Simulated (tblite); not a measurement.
## Run report: C$_{7}$H$_{12}$O$_{2}$Si, geometry relaxation (part 1 of 2)

System: C$_{7}$H$_{12}$O$_{2}$Si.
Method: GFN2-xTB geometry optimisation, gas phase (tblite 0.8.0).

It belongs to a series of runs on one base structure; here: H on C replaced by isopropenyl.

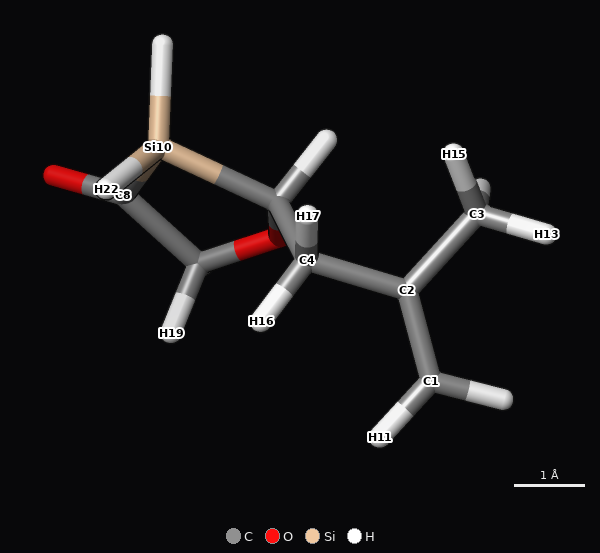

*The input geometry (stick view, seen at a tilt; atoms are numbered from 1 in the order of the input).*

Bond lengths as drawn: C–C 1.35 to 1.51 Å, C–H 1.07 to 1.13 Å, C–O 1.22 to 1.35 Å, C–Si 1.85 to 1.89 Å and H–Si 1.45 to 1.46 Å.

The input
```
{"job": {"kind": "relax", "xc": "GFN2-xTB", "basis": "xTB"}, "charge": 0, "multiplicity": 1}
C      2.310200    -1.625900     0.399600
C      1.834600    -0.396400     0.132800
C      2.471700     0.504800    -0.857900
C      0.633400     0.162500     0.852200
C     -0.421100     0.474400    -0.115200
O     -0.931700    -0.496800    -0.909500
C     -2.119900    -0.987700    -0.560500
C     -3.043200     0.108500    -0.121600
O     -4.260700     0.152800    -0.221300
Si    -1.913400     1.385000     0.606300
H      1.841600    -2.285300     1.131500
H      3.161900    -1.985500    -0.133500
H      3.539000     0.325000    -0.990200
H      1.925000     0.384500    -1.837000
H      2.368800     1.575900    -0.513900
H      0.337500    -0.488300     1.721400
H      0.987000     1.119600     1.298000
H      0.030400     1.239800    -0.817800
H     -2.139400    -1.728000     0.271000
H     -2.621800    -1.467900    -1.439800
H     -2.093700     2.709700     0.036000
H     -1.906400     1.338600     2.068400
```

The first line tells a small driver script what to run in tblite; the rest is the geometry in Å.

Launch command:
```bash
OMP_NUM_THREADS=1 python <driver script> task.json out
```

Output
```
step      E/eV     max force
  0    -840.27797    3.468
  1    -840.69244    2.474
  2    -840.75549    1.905
  3    -840.80868    0.550
  4    -840.84492    0.596
  5    -840.86552    0.722
  6    -840.87869    0.243
  7    -840.88746    0.194
  8    -840.89584    0.298
  9    -840.90309    0.238
 10    -840.91047    0.210
 11    -840.91643    0.183
 12    -840.92156    0.175
 13    -840.92621    0.165
 14    -840.93010    0.123
 15    -840.93267    0.122
 16    -840.93436    0.096
 17    -840.93590    0.096
 18    -840.93768    0.111
 19    -840.93960    0.132
 20    -840.94151    0.141
 21    -840.94342    0.141
 22    -840.94553    0.133
 23    -840.94795    0.149
 24    -840.95064    0.147
 25    -840.95355    0.126
 26    -840.95665    0.127
 27    -840.95967    0.115
 28    -840.96229    0.113
 29    -840.96459    0.111
 30    -840.96703    0.103
 31    -840.96993    0.130
 32    -840.97311    0.160
 33    -840.97619    0.157
 34    -840.97894    0.118
 35    -840.98144    0.119
 36    -840.98384    0.115
 37    -840.98615    0.108
 38    -840.98845    0.112
 39    -840.99082    0.130
 40    -840.99304    0.107
 41    -840.99458    0.194
 42    -840.99650    0.107
 43    -840.99847    0.095
 44    -841.00131    0.140
 45    -841.00343    0.106
 46    -841.00563    0.110
 47    -841.00753    0.097
 48    -841.00954    0.117
 49    -841.01140    0.109
 50    -841.01299    0.083
 51    -841.01426    0.093
 52    -841.01556    0.099
 53    -841.01731    0.111
 54    -841.01998    0.140
 55    -841.02220    0.153
 56    -841.02419    0.139
 57    -841.02577    0.116
 58    -841.02726    0.098
 59    -841.02863    0.083
 60    -841.03014    0.150
 61    -841.03155    0.118
 62    -841.03309    0.083
 63    -841.03470    0.133
 64    -841.03693    0.190
 65    -841.03933    0.245
 66    -841.04155    0.126
 67    -841.04284    0.214
 68    -841.04442    0.096
 69    -841.04572    0.118
 70    -841.04773    0.108
 71    -841.04873    0.076
 72    -841.04965    0.064
 73    -841.05034    0.074
 74    -841.05105    0.056
 75    -841.05167    0.066
 76    -841.05214    0.041
 77    -841.05244    0.046
 78    -841.05268    0.035
 79    -841.05292    0.029
 80    -841.05317    0.031
 81    -841.05343    0.031
 82    -841.05366    0.027
 83    -841.05383    0.026
 84    -841.05400    0.027
 85    -841.05421    0.035
 86    -841.05450    0.041
 87    -841.05485    0.044
 88    -841.05524    0.039
 89    -841.05570    0.046
 90    -841.05628    0.053
 91    -841.05695    0.051
 92    -841.05757    0.046
 93    -841.05811    0.045
 94    -841.05864    0.057
 95    -841.05926    0.057
 96    -841.05998    0.054
 97    -841.06062    0.058
 98    -841.06104    0.043
 99    -841.06134    0.117
100    -841.06163    0.077
101    -841.06205    0.046
102    -841.06231    0.041
103    -841.06257    0.034
104    -841.06277    0.032
105    -841.06299    0.029
106    -841.06319    0.030
107    -841.06339    0.039
108    -841.06360    0.043
109    -841.06381    0.029
110    -841.06399    0.036
111    -841.06412    0.034
112    -841.06422    0.026
113    -841.06431    0.021
114    -841.06440    0.015
115    -841.06446    0.015
116    -841.06450    0.013
117    -841.06453    0.012
118    -841.06456    0.017
119    -841.06460    0.019
120    -841.06465    0.016
121    -841.06469    0.013
122    -841.06471    0.013
123    -841.06473    0.011
124    -841.06475    0.009
```

Trajectory as extended XYZ (Å, eV, eV/Å), 10 of the 125 frames kept, from step=0 to step=124
```
22
Properties=species:S:1:pos:R:3:forces:R:3 step=0 energy=-840.27797
C     2.3102   -1.6259    0.3996   -0.7860   1.0340   0.0150
C     1.8346   -0.3964    0.1328    0.5240  -1.6930   0.9630
C     2.4717    0.5048   -0.8579   -0.4470   1.1700  -0.6350
C     0.6334    0.1625    0.8522    1.9690  -0.5580   1.8180
C    -0.4211    0.4744   -0.1152   -0.4480   3.4260  -0.3020
O    -0.9317   -0.4968   -0.9095    1.5980  -1.6170  -1.9980
C    -2.1199   -0.9877   -0.5605   -3.0010  -1.4560  -0.2750
C    -3.0432    0.1085   -0.1216   -2.0840   0.1840   0.0660
O    -4.2607    0.1528   -0.2213    1.1000  -0.4800  -0.0200
Si   -1.9134    1.3850    0.6063    0.2260   1.3790   1.0280
H     1.8416   -2.2853    1.1315    0.2320   0.2960  -0.3750
H     3.1619   -1.9855   -0.1335    0.2450  -0.2650  -0.0400
H     3.5390    0.3250   -0.9902   -0.2510  -0.2260  -0.0910
H     1.9250    0.3845   -1.8370    0.7410   0.2550   0.8140
H     2.3688    1.5759   -0.5139    0.0320  -0.9800  -0.4810
H     0.3375   -0.4883    1.7214    0.0640   0.3450  -0.9390
H     0.9870    1.1196    1.2980   -0.4040  -0.3450  -0.0660
H     0.0304    1.2398   -0.8178   -0.1060  -0.6370   0.2340
H    -2.1394   -1.7280    0.2710    0.2890   0.0390  -0.1100
H    -2.6218   -1.4679   -1.4398    0.6420  -0.0120   0.3740
H    -2.0937    2.7097    0.0360   -0.0540   0.0990   0.0160
H    -1.9064    1.3386    2.0684   -0.0810   0.0450   0.0020
22
Properties=species:S:1:pos:R:3:forces:R:3 step=14 energy=-840.93010
C     2.3183   -1.6147    0.3956    0.0010  -0.0470   0.0090
C     1.8735   -0.3928    0.1578   -0.0550  -0.0090   0.0150
C     2.5044    0.5053   -0.8623    0.0270   0.0310  -0.0200
C     0.6762    0.1851    0.8595   -0.0740   0.0070   0.0120
C    -0.4254    0.5911   -0.1385   -0.0300   0.0290  -0.0240
O    -0.8990   -0.5309   -0.8940    0.0050  -0.0410   0.0000
C    -2.1740   -1.0067   -0.5641   -0.0300  -0.0090  -0.0250
C    -3.0981    0.1090   -0.1063    0.0510  -0.1090  -0.0170
O    -4.2985    0.0667   -0.1871   -0.0060   0.0050   0.0470
Si   -1.9494    1.4611    0.6350    0.0560   0.0080  -0.0330
H     1.8572   -2.2717    1.1110   -0.0770   0.0080   0.0530
H     3.1659   -2.0231   -0.1251    0.0740   0.0250  -0.0330
H     3.5519    0.2680   -1.0112    0.0750  -0.0970   0.0020
H     1.9928    0.3867   -1.8155    0.0050   0.0080  -0.0550
H     2.4258    1.5459   -0.5587    0.0090   0.0690   0.0110
H     0.2737   -0.5272    1.5811    0.0170  -0.0490  -0.0210
H     0.9761    1.0855    1.4060   -0.0250  -0.0120  -0.0290
H     0.0359    1.2341   -0.8984    0.0120   0.0440   0.0680
H    -2.1488   -1.7370    0.2682    0.0770   0.0700  -0.0420
H    -2.5527   -1.5202   -1.4530   -0.0390   0.0130   0.0560
H    -2.1647    2.7975    0.1068   -0.0560   0.0750  -0.0470
H    -1.9516    1.4079    2.0922   -0.0170  -0.0180   0.0730
22
Properties=species:S:1:pos:R:3:forces:R:3 step=28 energy=-840.96229
C     2.3010   -1.6051    0.4064   -0.0260  -0.0060   0.0060
C     1.8546   -0.3884    0.1335    0.0010  -0.0200   0.0000
C     2.5512    0.4845   -0.8724    0.0070  -0.0350   0.0680
C     0.6351    0.1692    0.8230    0.0340  -0.0430  -0.0580
C    -0.4423    0.6431   -0.1732    0.0170   0.0180   0.0410
O    -0.9446   -0.4204   -0.9940    0.0670   0.0220   0.0410
C    -2.1512   -0.9887   -0.5631    0.0190   0.0180  -0.0240
C    -3.1002    0.0774   -0.0470    0.0580   0.0380   0.0060
O    -4.3003   -0.0124   -0.0533   -0.0130  -0.0530   0.0320
Si   -1.9725    1.4859    0.6260   -0.0540  -0.0130   0.0030
H     1.8004   -2.2524    1.1079    0.0340   0.0070  -0.0090
H     3.1843   -2.0068   -0.0641   -0.0620   0.0090   0.0140
H     3.5785    0.1474   -0.9896    0.0040   0.0460  -0.0540
H     2.0619    0.4143   -1.8463   -0.0100   0.0110   0.1120
H     2.5573    1.5289   -0.5613   -0.0370  -0.0460   0.0070
H     0.2327   -0.5938    1.4942   -0.0710   0.0610  -0.0540
H     0.9213    1.0337    1.4351   -0.0050  -0.0510  -0.1010
H     0.0555    1.3121   -0.8847   -0.0500   0.0040   0.0040
H    -2.0033   -1.7023    0.2669    0.0470   0.0240  -0.0060
H    -2.5664   -1.5330   -1.4129   -0.0140  -0.0190  -0.0190
H    -2.2818    2.8011    0.0807    0.0030  -0.0070  -0.0080
H    -1.9816    1.4251    2.0872    0.0510   0.0360  -0.0020
22
Properties=species:S:1:pos:R:3:forces:R:3 step=41 energy=-840.99458
C     2.2620   -1.6392    0.4319   -0.0300   0.0020  -0.0310
C     1.8239   -0.4303    0.1168   -0.0100   0.0300   0.0270
C     2.5619    0.4521   -0.8417    0.0370   0.0020  -0.0090
C     0.5915    0.1591    0.7483   -0.0860   0.0420   0.0290
C    -0.4510    0.7254   -0.2334   -0.0590  -0.0260  -0.0470
O    -0.9734   -0.2765   -1.1140   -0.1260  -0.0770   0.0960
C    -2.0842   -0.9581   -0.5884    0.0430  -0.0080   0.0220
C    -3.0648    0.0206    0.0365   -0.1230  -0.0460  -0.0330
O    -4.2491   -0.1786    0.1460    0.1900   0.0290   0.0280
Si   -1.9911    1.5090    0.6212    0.0040   0.0150  -0.0220
H     1.7408   -2.2841    1.1186   -0.0380   0.0100   0.0110
H     3.1680   -2.0407    0.0095   -0.0200   0.0060  -0.0140
H     3.5713    0.0817   -0.9962    0.0230  -0.0140  -0.0430
H     2.0511    0.4640   -1.8046    0.0040   0.0500   0.0320
H     2.6201    1.4711   -0.4600   -0.0420  -0.0090  -0.0460
H     0.1186   -0.5981    1.3751   -0.0270  -0.0110   0.0510
H     0.8905    0.9902    1.3939    0.0430   0.0020   0.0340
H     0.0318    1.4410   -0.9066    0.0880  -0.0680   0.0370
H    -1.7983   -1.6471    0.2298    0.0410   0.0170  -0.1190
H    -2.5336   -1.5452   -1.3938    0.0700   0.0740   0.0200
H    -2.3936    2.7805    0.0290    0.0000  -0.0380   0.0120
H    -1.9028    1.5224    2.0812    0.0160   0.0190  -0.0320
22
Properties=species:S:1:pos:R:3:forces:R:3 step=55 energy=-841.02220
C     2.1762   -1.6591    0.4305   -0.0310   0.0050  -0.0170
C     1.7781   -0.4321    0.1346   -0.0020  -0.0190  -0.0180
C     2.5308    0.4479   -0.8171    0.0280  -0.0100   0.0030
C     0.5503    0.1753    0.7591    0.0620   0.0120   0.0450
C    -0.4377    0.7720   -0.2615    0.0710  -0.0520   0.0840
O    -0.9529   -0.2104   -1.1659    0.0020   0.0120   0.0290
C    -2.0060   -0.9557   -0.6193   -0.0350   0.0300   0.0110
C    -2.9781   -0.0464    0.1137   -0.1440  -0.0040   0.0530
O    -4.1245   -0.3314    0.3561    0.1410  -0.0060  -0.0150
Si   -1.9846    1.5372    0.5841    0.0430  -0.0190  -0.0150
H     1.6248   -2.2866    1.1106    0.0020  -0.0210   0.0020
H     3.0681   -2.0894    0.0067   -0.0230   0.0170  -0.0030
H     3.5180    0.0442   -1.0226    0.0110  -0.0470   0.0020
H     1.9902    0.5185   -1.7610    0.0250   0.0210   0.0210
H     2.6447    1.4502   -0.4046   -0.0330  -0.0060  -0.0270
H     0.0470   -0.5688    1.3831    0.0100   0.0250  -0.0670
H     0.8666    0.9901    1.4177   -0.0110   0.0430  -0.0110
H     0.1129    1.4636   -0.9040   -0.0960   0.0110   0.0130
H    -1.6431   -1.6963    0.1130   -0.0010  -0.0010  -0.0100
H    -2.4960   -1.4933   -1.4331    0.0320   0.0140  -0.0400
H    -2.4881    2.7473   -0.0528   -0.0080  -0.0250  -0.0200
H    -1.8072    1.6424    2.0318   -0.0450   0.0200  -0.0210
```

The GFN2-xTB geometry optimisation behind this (22 atoms in its input) needed 2.1 s of wall time on one thread of Arm Neoverse N1, with a peak memory of 0.18 GiB. The host was shared with other jobs.
